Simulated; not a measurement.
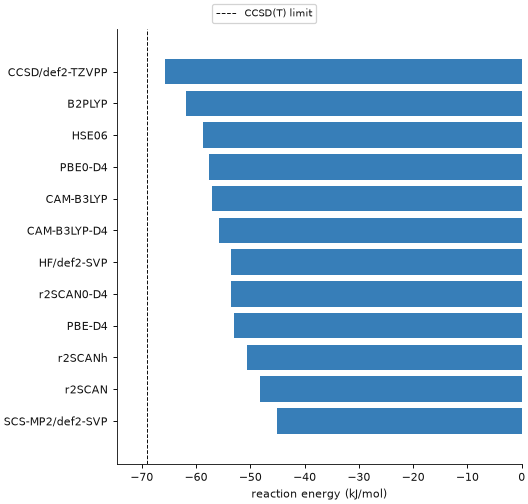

Electronic reaction energy of C₂H₂F₄O (FC(F)OC(F)F) + H₂ ([H][H]) → C₂H₃F₃O (FCOC(F)F) + HF (F) (SMILES in brackets) at several levels (functionals in def2-TZVPP unless a basis is named), isolated molecules at PBE0-D4 triple-zeta geometries, minima by their frequencies, no zero-point or thermal terms. The line is frozen-core CCSD(T) at the basis limit (MP2 extrapolated from triple and quadruple zeta, plus CCSD(T) less MP2 in a smaller set). B2PLYP holds a correlation term that converges slowly with the basis, so part of the distance to the limit is basis error. No dispersion term is added to B2PLYP, HSE06, CAM-B3LYP, r2SCANh and r2SCAN. The distance of CCSD/def2-TZVPP, HF/def2-SVP and SCS-MP2/def2-SVP to the limit includes basis error. The limit lies 6.3 kJ/mol from CCSD(T)/def2-TZVPP, so the line itself is uncertain by a part of that.

**What do zero-point energy and temperature add?**

Zero-point change 19.4 kJ/mol; at 298.15 K and 1 bar the CCSD(T) limit plus thermal terms gives an enthalpy of reaction of −51.3 and a free energy of −57.5 kJ/mol (harmonic PBE0-D4 modes, ideal gas).

**Which level comes closest to the line (CCSD(T) limit), and which misses most?**

Closest CCSD/def2-TZVPP (−65.8 kJ/mol), against −69.1 kJ/mol; farthest SCS-MP2/def2-SVP (−45.1 kJ/mol).

Note: one conformer of each flexible molecule.
